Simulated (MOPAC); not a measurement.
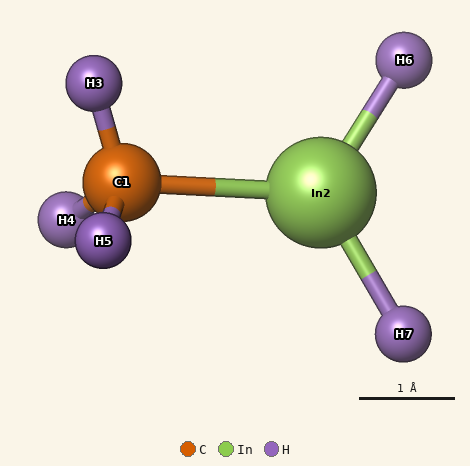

*The structure as given in the input (ball-and-stick view, seen at a tilt; atoms are numbered from 1 in the order of the input). Sticks mark near contacts.*

Bond lengths as drawn: C–H 1.10 Å, C–In 2.16 Å and H–In 1.73 Å.

## Frequency calculation of CH5In (part 1 of 2)

CH5In, SMILES [CH3][InH2], computed with PM7-HH, closed shell, dispersion built in (MOPAC 23.2.5).

The geometry was optimised with PM7-HH.

### The input (mol.mop)
```
pm7-hh force singlet thermo(298,398,100) aux(precision=9) threads=1
job CH5In

C -0.531540 1 -0.701029 1 -0.511488 1
In 0.591311 1 0.788461 1 0.572572 1
H -1.415876 1 -1.013248 1 0.066102 1
H -0.857996 1 -0.266405 1 -1.471183 1
H 0.104903 1 -1.578726 1 -0.708642 1
H -0.114804 1 1.684428 1 1.866830 1
H 2.232039 1 1.140479 1 0.171773 1
```

Run as:
```bash
mopac mol.mop
```

### The program's output
```
MOPAC v23.2.5
PM7-HH CALCULATION RESULTS

 *  PM7        - The PM7 Hamiltonian to be used
 *  SINGLET    - SPIN STATE DEFINED AS A SINGLET
 *  FORCE      - FORCE CALCULATION SPECIFIED
 *  THREADS=1  - MULTI-THREADING NOT USED
 *  AUX        - OUTPUT AUXILIARY INFORMATION
 *  THERMO     - THERMODYNAMIC QUANTITIES TO BE CALCULATED
pm7-hh force singlet thermo(298,398,100) aux(precision=9) threads=1
 job CH5In

   ATOM   CHEMICAL          X               Y               Z
  NUMBER   SYMBOL      (ANGSTROMS)     (ANGSTROMS)     (ANGSTROMS)

     1       C         -0.53154000  *  -0.70102900  *  -0.51148800  *
     2      In          0.59131100  *   0.78846100  *   0.57257200  *
     3       H         -1.41587600  *  -1.01324800  *   0.06610200  *
     4       H         -0.85799600  *  -0.26640500  *  -1.47118300  *
     5       H          0.10490300  *  -1.57872600  *  -0.70864200  *
     6       H         -0.11480400  *   1.68442800  *   1.86683000  *
     7       H          2.23203900  *   1.14047900  *   0.17177300  *

          CARTESIAN COORDINATES

    NO.       ATOM           X           Y           Z

     1         C         -0.5315     -0.7010     -0.5115
     2        In          0.5913      0.7885      0.5726
     3         H         -1.4159     -1.0132      0.0661
     4         H         -0.8580     -0.2664     -1.4712
     5         H          0.1049     -1.5787     -0.7086
     6         H         -0.1148      1.6844      1.8668
     7         H          2.2320      1.1405      0.1718

           Empirical Formula: C H5 In  =     7 atoms

      MOLECULAR POINT GROUP   :   C1

 SINGLET STATE CALCULATION

      RHF CALCULATION, NO. OF DOUBLY OCCUPIED LEVELS = 6

          HEAT OF FORMATION =      66.721907 KCALS/MOLE

          CARTESIAN COORDINATE DERIVATIVES

   NUMBER  ATOM         X            Y            Z

     1       C     -0.000775     0.002544     0.000246
     2      In     -0.000081    -0.002615    -0.002581
     3       H     -0.005048     0.004022    -0.002226
     4       H      0.002812    -0.001364     0.001776
     5       H      0.001698    -0.001206     0.000955
     6       H     -0.000338     0.000047     0.002067
     7       H      0.001733    -0.001428    -0.000237

 DIPOLE           X         Y         Z       TOTAL
 POINT-CHG.     2.784    -0.012    -0.008     2.784
 HYBRID        -1.909    -0.011    -0.002     1.909
 SUM            0.875    -0.024    -0.010     0.875

          GRADIENT NORM =   0.00974

          MOLECULAR WEIGHT =  131.87

          ROTATIONAL CONSTANTS IN CM(-1)

          A =    2.20944740   B =    0.23796015   C =    0.22412270

           PRINCIPAL MOMENTS OF INERTIA IN UNITS OF 10**(-40)*GRAM-CM**2

          A =       12.6696   B =      117.6363   C =      124.8992

          ORIENTATION OF MOLECULE IN FORCE CALCULATION

    NO.       ATOM         X         Y         Z

     1          C      -1.9167    0.0002    0.0002
     2         In       0.2407    0.0002    0.0002
     3          H      -2.3023    1.0319    0.0002
     4          H      -2.2688   -0.5203   -0.9062
     5          H      -2.2905   -0.5298    0.8911
     6          H       1.1421    1.3957   -0.4650
     7          H       1.1363   -1.4023    0.4556

    FIRST DERIVATIVES WILL BE USED IN THE CALCULATION OF SECOND DERIVATIVES

          ESTIMATED TIME TO COMPLETE CALCULATION =        0.00 SECONDS

    FOR POINT-GROUP C1   THERE ARE   1 UNIQUE SYMMETRY FUNCTIONS.

 STEP:   1 TIME =     0.01 SECS, INTEGRAL =      0.01 TIME LEFT: 172799.99
 STEP:   2 TIME =     0.00 SECS, INTEGRAL =      0.01 TIME LEFT: 172799.99
 STEP:   3 TIME =     0.01 SECS, INTEGRAL =      0.02 TIME LEFT: 172799.98
 STEP:   4 TIME =     0.00 SECS, INTEGRAL =      0.02 TIME LEFT: 172799.98
 STEP:   5 TIME =     0.00 SECS, INTEGRAL =      0.02 TIME LEFT: 172799.98
 STEP:   6 TIME =     0.01 SECS, INTEGRAL =      0.02 TIME LEFT: 172799.98
 STEP:   7 TIME =     0.00 SECS, INTEGRAL =      0.02 TIME LEFT: 172799.98
 STEP:   8 TIME =     0.00 SECS, INTEGRAL =      0.02 TIME LEFT: 172799.98
 STEP:   9 TIME =     0.01 SECS, INTEGRAL =      0.03 TIME LEFT: 172799.97
 STEP:  10 TIME =     0.00 SECS, INTEGRAL =      0.03 TIME LEFT: 172799.97
 STEP:  11 TIME =     0.00 SECS, INTEGRAL =      0.03 TIME LEFT: 172799.97
 STEP:  12 TIME =     0.01 SECS, INTEGRAL =      0.04 TIME LEFT: 172799.96
 STEP:  13 TIME =     0.00 SECS, INTEGRAL =      0.04 TIME LEFT: 172799.96
 STEP:  14 TIME =     0.00 SECS, INTEGRAL =      0.04 TIME LEFT: 172799.96
 STEP:  15 TIME =     0.01 SECS, INTEGRAL =      0.05 TIME LEFT: 172799.95
 STEP:  16 TIME =     0.00 SECS, INTEGRAL =      0.05 TIME LEFT: 172799.95
 STEP:  17 TIME =     0.01 SECS, INTEGRAL =      0.05 TIME LEFT: 172799.95
 STEP:  18 TIME =     0.00 SECS, INTEGRAL =      0.05 TIME LEFT: 172799.95
 STEP:  19 TIME =     0.00 SECS, INTEGRAL =      0.05 TIME LEFT: 172799.95
 STEP:  20 TIME =     0.01 SECS, INTEGRAL =      0.06 TIME LEFT: 172799.94
 STEP:  21 TIME =     0.00 SECS, INTEGRAL =      0.06 TIME LEFT: 172799.94

(To convert to Hartree/Bohr^2, multiply by (10^(-21) x N x a0^2)/(4.184 x 627.51) =  0.0642)

           FORCE MATRIX IN MILLIDYNES/ANGSTROM

                  C  1      In  2       H  3       H  4       H  5       H  6
 ------------------------------------------------------------------------------
     C    1   9.294614
    In    2   1.878677   6.078650
     H    3   3.471651   0.358509   4.246421
     H    4   3.450394   0.343642   0.623739   4.224636
     H    5   3.464064   0.352749   0.621571   0.625439   4.238740
     H    6   0.100506   2.614725   0.012127   0.014033   0.015977   2.623009
     H    7   0.096568   2.613795   0.014985   0.010550   0.010175   0.099524

                  H  7
 ------------------
     H    7   2.622774

          HEAT OF FORMATION =      66.721907 KCALS/MOLE

          ZERO POINT ENERGY      28.615 KCAL/MOL

           NORMAL COORDINATE ANALYSIS (Total motion = 1 Angstrom)

   Root No.       1         2         3         4         5         6         7         8

                 1 A       2 A       3 A       4 A       5 A       6 A       7 A       8 A

                  36.2     356.1     388.1     569.0     675.9     715.8     758.5    1339.1

           1   -0.0000   -0.0010   -0.0006    0.2243    0.0083   -0.0067    0.0033   -0.0698
           2    0.0005    0.0044    0.0267    0.0034   -0.0001    0.0170   -0.0548   -0.0045
           3   -0.0011    0.0118   -0.0090    0.0032    0.0001    0.0512    0.0182   -0.0032
           4    0.0000    0.0001    0.0001   -0.0280   -0.0082    0.0007   -0.0003   -0.0004
           5    0.0000   -0.0030   -0.0073   -0.0003    0.0000   -0.0013    0.0039    0.0000
           6   -0.0001   -0.0088    0.0026   -0.0003    0.0000   -0.0039   -0.0013    0.0000
           7   -0.0062    0.0207    0.0690    0.1905    0.0082   -0.1313    0.3922    0.2867
           8   -0.0020    0.0134    0.0549    0.0005    0.0001   -0.0343    0.1034    0.0991
           9   -0.1908    0.0408   -0.0239   -0.0047    0.0002   -0.0771   -0.0274    0.0223
          10   -0.0057   -0.0666   -0.0149    0.2383    0.0084    0.3957   -0.0813    0.2982
          11   -0.1727    0.0165    0.0479   -0.0076    0.0003   -0.0403    0.0605   -0.0327
          12    0.1009    0.0337   -0.0151   -0.0106   -0.0003   -0.0892   -0.0120   -0.0908
          13    0.0116    0.0410   -0.0571    0.2015    0.0069   -0.2693   -0.3110    0.2913
          14    0.1654    0.0095    0.0588   -0.0060   -0.0001   -0.0091    0.0841   -0.0164
          15    0.1025    0.0345   -0.0158    0.0004   -0.0003   -0.0859   -0.0431    0.1043
          16    0.0054   -0.0028   -0.3166   -0.0597    0.4083    0.0012    0.0448   -0.0005
          17    0.0633    0.1268    0.1779    0.0200   -0.2411    0.0164   -0.0200   -0.0008
          18    0.2005    0.3750   -0.0597    0.0026    0.0764    0.0504    0.0138   -0.0000
          19   -0.0048    0.0084    0.3179   -0.0514    0.4088    0.0012   -0.0471   -0.0010
          20   -0.0652    0.1293    0.1738   -0.0102    0.2377    0.0134   -0.0250    0.0003
          21   -0.1916    0.3823   -0.0692    0.0117   -0.0805    0.0397    0.0015   -0.0005

   Root No.       9        10        11        12        13        14        15

                 9 A      10 A      11 A      12 A      13 A      14 A      15 A

                1387.9    1395.5    2103.3    2113.5    2659.7    2663.1    2854.9

           1    0.0037    0.0053   -0.0001    0.0000    0.0007    0.0004    0.0189
           2   -0.0485   -0.0175   -0.0000   -0.0001   -0.0164   -0.0494   -0.0002
           3    0.0173   -0.0498   -0.0000    0.0000   -0.0478    0.0169   -0.0001
           4    0.0000    0.0000    0.0045   -0.0000   -0.0000   -0.0000    0.0003
           5    0.0002    0.0001   -0.0000   -0.0070   -0.0000   -0.0001    0.0000
           6   -0.0001    0.0002   -0.0000    0.0023   -0.0001    0.0000    0.0000
           7   -0.1248   -0.0653   -0.0006   -0.0002   -0.0541   -0.1634   -0.0924
           8   -0.0505   -0.0257   -0.0003   -0.0006    0.1449    0.4354    0.3173
           9   -0.1539    0.4304    0.0002    0.0000   -0.0400    0.0145    0.0002
          10    0.0057    0.1065   -0.0010    0.0000    0.1545    0.0308   -0.0807
          11    0.3767   -0.0898    0.0001   -0.0001    0.2311    0.0075   -0.1550
          12   -0.2197    0.0044   -0.0001   -0.0001    0.3866    0.0990   -0.2701
          13    0.0745   -0.1052   -0.0008    0.0002   -0.1060    0.1290   -0.0883
          14    0.2327    0.3184    0.0002   -0.0003   -0.1768    0.1563   -0.1609
          15    0.1739    0.1419   -0.0000    0.0004    0.2347   -0.3189    0.2712
          16    0.0033    0.0001   -0.2577    0.2599   -0.0001    0.0002    0.0006
          17   -0.0014   -0.0011   -0.4030    0.4000   -0.0003    0.0000   -0.0000
          18    0.0014   -0.0039    0.1342   -0.1333   -0.0004    0.0000    0.0000
          19   -0.0032   -0.0001   -0.2557   -0.2586   -0.0001   -0.0004    0.0006
          20   -0.0021   -0.0012    0.4043    0.4026   -0.0000    0.0002    0.0001
          21   -0.0001   -0.0028   -0.1312   -0.1307   -0.0005   -0.0001   -0.0000

           MASS-WEIGHTED COORDINATE ANALYSIS (NORMAL COORDINATES)

   Root No.       1         2         3         4         5         6         7         8

                 1 A       2 A       3 A       4 A       5 A       6 A       7 A       8 A

                  36.2     356.1     388.1     569.0     675.9     715.8     758.5    1339.1

           1   -0.0003   -0.0061   -0.0040    0.8499    0.0417   -0.0412    0.0201   -0.4103
           2    0.0042    0.0258    0.1665    0.0129   -0.0004    0.1050   -0.3299   -0.0265
           3   -0.0087    0.0694   -0.0563    0.0122    0.0006    0.3164    0.1097   -0.0188
           4    0.0000    0.0019    0.0016   -0.3283   -0.1284    0.0137   -0.0061   -0.0068
           5    0.0010   -0.0556   -0.1408   -0.0038    0.0005   -0.0249    0.0735    0.0006
           6   -0.0017   -0.1611    0.0493   -0.0039    0.0004   -0.0752   -0.0245    0.0005
           7   -0.0138    0.0354    0.1247    0.2091    0.0120   -0.2350    0.6842    0.4879
           8   -0.0046    0.0228    0.0993    0.0006    0.0001   -0.0614    0.1804    0.1686
           9   -0.4270    0.0696   -0.0433   -0.0052    0.0003   -0.1380   -0.0478    0.0379
          10   -0.0127   -0.1138   -0.0270    0.2616    0.0122    0.7080   -0.1419    0.5075
          11   -0.3864    0.0281    0.0867   -0.0084    0.0005   -0.0722    0.1056   -0.0556
          12    0.2257    0.0577   -0.0273   -0.0117   -0.0005   -0.1596   -0.0209   -0.1545
          13    0.0259    0.0701   -0.1033    0.2212    0.0101   -0.4819   -0.5425    0.4957
          14    0.3702    0.0162    0.1063   -0.0065   -0.0001   -0.0163    0.1466   -0.0279
          15    0.2294    0.0590   -0.0286    0.0004   -0.0005   -0.1537   -0.0752    0.1776
          16    0.0120   -0.0048   -0.5725   -0.0656    0.5959    0.0022    0.0782   -0.0008
          17    0.1417    0.2167    0.3216    0.0220   -0.3518    0.0293   -0.0349   -0.0013
          18    0.4486    0.6407   -0.1079    0.0028    0.1115    0.0901    0.0240   -0.0000
          19   -0.0107    0.0144    0.5749   -0.0564    0.5966    0.0022   -0.0821   -0.0017
          20   -0.1458    0.2209    0.3142   -0.0112    0.3469    0.0239   -0.0437    0.0006
          21   -0.4287    0.6531   -0.1251    0.0129   -0.1174    0.0711    0.0026   -0.0008

   Root No.       9        10        11        12        13        14        15

                 9 A      10 A      11 A      12 A      13 A      14 A      15 A

                1387.9    1395.5    2103.3    2113.5    2659.7    2663.1    2854.9
```

Timing: the MOPAC run behind this (7 atoms in its input) took 0.1 s of wall time on one thread of Arm Neoverse N1. The host was shared with other jobs.
